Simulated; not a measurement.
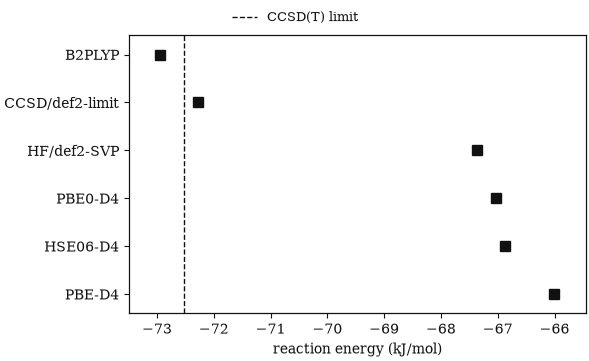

Electronic reaction energy of C₂H₇ClGe ([CH3][GeH]([CH3])[Cl]) + C₃H₇FO (CC(O)CF) → CH₅ClGeO ([CH3][GeH]([OH])[Cl]) + C₄H₉F (CC(C)CF) (SMILES in brackets) at several levels (functionals in def2-TZVPP unless a basis is named), isolated molecules at PBE0-D4 triple-zeta geometries, minima by their frequencies, no zero-point or thermal terms. The line is frozen-core CCSD(T) at the basis limit (MP2 extrapolated from triple and quadruple zeta, plus CCSD(T) less MP2 in a smaller set). B2PLYP holds a correlation term that converges slowly with the basis, so part of the distance to the limit is basis error. No dispersion term is added to B2PLYP. The distance of HF/def2-SVP to the limit includes basis error.

What range do the values span, the line included?

From −72.9 kJ/mol (B2PLYP) to −66.0 kJ/mol (PBE-D4).

Give the values.

```csv
level,kJ/mol,less CCSD(T) limit
B2PLYP,−72.9,−0.4
CCSD/def2-limit,−72.3,0.3
HF/def2-SVP,−67.4,5.2
PBE0-D4,−67.0,5.5
HSE06-D4,−66.9,5.7
PBE-D4,−66.0,6.5
CCSD(T) limit,−72.5,0.0
```

Caveats: no scalar relativity up to krypton; outer-core shells are correlated without core-valence functions, which makes the correlated values less sure; one conformer of each flexible molecule.
